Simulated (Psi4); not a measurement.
# CH2FI (fluoroiodomethane) at CAM-B3LYP/def2-SVP (core potential)

What is the vertical ionisation energy of CH2FI (fluoroiodomethane) at CAM-B3LYP/def2-SVP (core potential)? 

The calculation is run with Psi4 1.11.

1 further run of the same task is left out (it didn't finish).

**1. The molecule**

CH2FI: 5 atoms, total charge 0, spin state singlet. As SMILES, `FCI`. Geometry: relaxed at PBE0-D4/def2-TZVP.

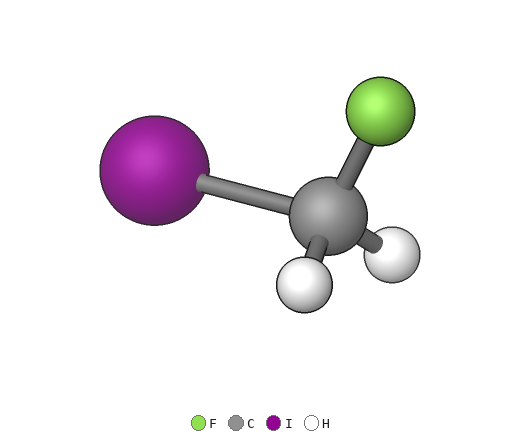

Viewed from a chosen angle; fluorine green, carbon grey, iodine purple, hydrogen white.

**2. Energy and gradient at CAM-B3LYP/def2-SVP (core potential)**

The input, input.in:

```
memory 1600 mb

molecule {
  0 1
  F      1.196300     0.710900    -0.175500
  C      0.160600    -0.114100     0.103400
  I     -1.632300     0.547900    -0.864200
  H      0.368100    -1.112000    -0.277200
  H     -0.042700    -0.106200     1.172200
  units angstrom
  symmetry c1
  no_reorient
  no_com
}

set globals {
  puream true
  e_convergence 1e-09
  d_convergence 1e-08
  scf_type pk
  dft_radial_points 99
  dft_spherical_points 590
}

E, wfn = gradient("cam-b3lyp/def2-SVP", return_wfn=True)
oeprop(wfn, "LOWDIN_CHARGES", "QUADRUPOLE", "MULLIKEN_CHARGES")
```

Started as:

```sh
$ psi4 -n 1 input.in input.out
```

input.out:

```text
[...]
    !!!  WARNING: ECP capability is in beta. Please check occupations closely.  !!!
[...]
  Running in c1 symmetry.
[...]
  Nuclear repulsion =  119.814502107405204
[...]
  Multiplicity = 1
[...]
  Nalpha       = 21
  Nbeta        = 21
[...]
    Number of basis functions: 64
[...]
   @RKS iter   1:  -436.54827198341792   -3.17334e+00   7.34454e-03 DIIS/ADIIS
[...]
   @RKS iter  11:  -436.67928323001979   -3.50155e-11   7.85740e-09 DIIS
[...]
    Orbital Energies [Eh]
    ---------------------
    Doubly Occupied:
       1A    -24.770760     2A    -10.388510     3A     -6.917250
       4A     -4.946691     5A     -4.931465     6A     -4.930877
       7A     -1.993463     8A     -1.988634     9A     -1.988146
      10A     -1.975254    11A     -1.975249    12A     -1.287712
      13A     -0.833430    14A     -0.729658    15A     -0.597512
      16A     -0.594389    17A     -0.542265    18A     -0.444797
      19A     -0.394806    20A     -0.327471    21A     -0.321164
[...]
  @RKS Final Energy:  -436.67928323001979
   => Energetics <=
    Nuclear Repulsion Energy =            119.8145021074052039
    One-Electron Energy =                -948.0725687956442016
    Two-Electron Energy =                 419.9924440642377590
    DFT Exchange-Correlation Energy =     -28.4136606060186097
    Empirical Dispersion Energy =           0.0000000000000000
    VV10 Nonlocal Energy =                  0.0000000000000000
    Total Energy =                       -436.6792832300197915
[...]
  -Total Gradient:
     Atom            X                  Y                   Z
    ------   -----------------  -----------------  -----------------
       1        0.002948615911     0.002276008873    -0.000738395243
       2       -0.007711594537    -0.008659887941     0.003814593018
       3        0.004147165252    -0.001389561352     0.002139023152
       4       -0.000683326120     0.006332847163     0.000904281412
       5        0.001315253165     0.001455464977    -0.006125255508
[...]
 Multipole Moments:
 ------------------------------------------------------------------------------------
     Multipole            Electronic (a.u.)      Nuclear  (a.u.)        Total (a.u.)
 ------------------------------------------------------------------------------------
 L = 1.  Multiply by 2.5417464519 to convert [e a0] to [Debye]
 Dipole X            :         54.3104445          -54.3330276           -0.0225831
 Dipole Y            :        -34.9133833           34.3794095           -0.5339739
 Dipole Z            :         41.3127965          -40.9486644            0.3641321
 Magnitude           :                                                    0.6467073
 L = 2.  Multiply by 1.3450342976 to convert [e a0^2] to [Debye ang]
 Quadrupole XX       :       -314.1188478          284.9079816          -29.2108662
 Quadrupole XY       :         53.2471991          -54.3484693           -1.1012702
[...]
  Mulliken Charges: (a.u.)
   Center  Symbol    Alpha    Beta     Spin     Total
       1     F     4.61261  4.61261  0.00000 -0.22522
       2     C     2.93905  2.93905  0.00000  0.12189
       3     I    12.52510 12.52510  0.00000 -0.05020
       4     H     0.46162  0.46162  0.00000  0.07676
       5     H     0.46162  0.46162  0.00000  0.07676
   Total alpha = 21.00000, Total beta = 21.00000, Total charge =  0.00000
  Lowdin Charges: (a.u.)
   Center  Symbol    Alpha    Beta     Spin     Total
       1     F     4.55504  4.55504  0.00000 -0.11009
[...]
```

Run time: 23 s. Hardware: 1 thread of AMD EPYC 7R43 (Zen 3), shared host; peak memory 0.71 GiB.

**3. The doublet cation: the energy at UCAM-B3LYP/def2-SVP (core potential)**

The input, run.py:

```python
import psi4

psi4.set_memory('1600 MB')
psi4.set_num_threads(1)
psi4.core.set_output_file('run.log', False)

molecule = psi4.geometry("""
1 2
F
C 1 1.353176
I 2 2.142191 1 111.04382
H 2 1.087988 1 109.94514 3 117.67977
H 2 1.087992 4 112.70252 1 -123.03255
symmetry c1
""")

options = {'reference': 'uks', 'puream': True, 'e_convergence': 1e-09, 'd_convergence': 1e-08, 'scf_type': 'pk', 'dft_radial_points': 99, 'dft_spherical_points': 590, 'maxiter': 100}
psi4.set_options(options)

e_tot, wfn = psi4.energy('cam-b3lyp/def2-SVP', return_wfn=True)
psi4.oeprop(wfn, 'DIPOLE', 'LOWDIN_CHARGES', 'MAYER_INDICES', title='CAM-B3LYP')
print(f'total energy {e_tot:.8f} hartree = {e_tot * 27.211386:.5f} eV')
```

Started as:

```sh
$ python run.py
```

run.log:

```text
[...]
    !!!  WARNING: ECP capability is in beta. Please check occupations closely.  !!!
[...]
  Running in c1 symmetry.
[...]
  Nuclear repulsion =  119.814510045695656
[...]
  Multiplicity = 2
[...]
  Nalpha       = 21
  Nbeta        = 20
[...]
    Number of basis functions: 64
[...]
   @UKS iter   1:  -436.26067711200380   -2.88801e+00   4.82085e-03 DIIS/ADIIS
[...]
   @UKS iter  21:  -436.30959309919899   -5.51381e-12   5.80981e-09 DIIS
[...]
   @S^2 Observed:                7.524785365E-01
[...]
    Orbital Energies [Eh]
    ---------------------
    Alpha Occupied:
       1A    -24.984187     2A    -10.623379     3A     -7.239088
       4A     -5.269118     5A     -5.259807     6A     -5.245222
       7A     -2.317417     8A     -2.316209     9A     -2.303917
      10A     -2.296977    11A     -2.294749    12A     -1.499157
      13A     -1.117375    14A     -0.982057    15A     -0.820257
      16A     -0.806858    17A     -0.772150    18A     -0.669707
      19A     -0.639762    20A     -0.632942    21A     -0.608400
    Alpha Virtual:
      22A     -0.241534    23A     -0.083184    24A     -0.055779
      25A     -0.038723    26A      0.076363    27A      0.116550
[...]
  @UKS Final Energy:  -436.30959309919899
   => Energetics <=
    Nuclear Repulsion Energy =            119.8145100456956555
    One-Electron Energy =                -936.5788811588025737
    Two-Electron Energy =                 408.6769156287722922
    DFT Exchange-Correlation Energy =     -28.2221376148643621
    Empirical Dispersion Energy =           0.0000000000000000
    VV10 Nonlocal Energy =                  0.0000000000000000
    Total Energy =                       -436.3095930991989917
[...]
 Multipole Moments:
 ------------------------------------------------------------------------------------
     Multipole            Electronic (a.u.)      Nuclear  (a.u.)        Total (a.u.)
 ------------------------------------------------------------------------------------
 L = 1.  Multiply by 2.5417464519 to convert [e a0] to [Debye]
 Dipole X            :          0.0000270           -0.0000304           -0.0000034
 Dipole Y            :        -32.2460895           32.7901737            0.5440842
 Dipole Z            :         21.9869377          -21.3315063            0.6554314
 Magnitude           :                                                    0.8518321
[...]
```

The script printed:

```text
total energy -436.30959310 hartree = -11872.58875 eV
```

Wall time 38 s (1 thread of AMD EPYC 7R43 (Zen 3), shared host); peak memory 0.71 GiB.

**4. Results**

At CAM-B3LYP/def2-SVP (core potential):

| quantity | value |
| --- | --- |
| singlet CH2FI: total energy | -436.67928 Eh |
| singlet CH2FI: dipole moment | 1.64 D |
| singlet CH2FI: HOMO energy | -8.74 eV |
| singlet CH2FI: LUMO energy | 0.26 eV |
| singlet CH2FI: HOMO–LUMO gap | 9.00 eV |
| singlet CH2FI: largest force on an atom | 0.628 eV/Å |
| doublet cation: total energy | -436.30959 Eh |
| doublet cation: HOMO energy (highest over α and β) | -16.23 eV |
| doublet cation: LUMO energy (lowest over α and β) | -11.38 eV |
| doublet cation: ⟨S²⟩ | 0.752 |
| vertical ionisation energy (to the doublet cation) | 10.060 eV |

**Reading.** The vertical ionisation energy comes to 10.06 eV (232 kcal/mol). The largest force (singlet CH2FI) is 0.63 eV/Å: the shape isn't a stationary point for this species at this level. −ε(HOMO) before ionisation, 8.74 eV, is 1.32 eV below this ionisation energy.
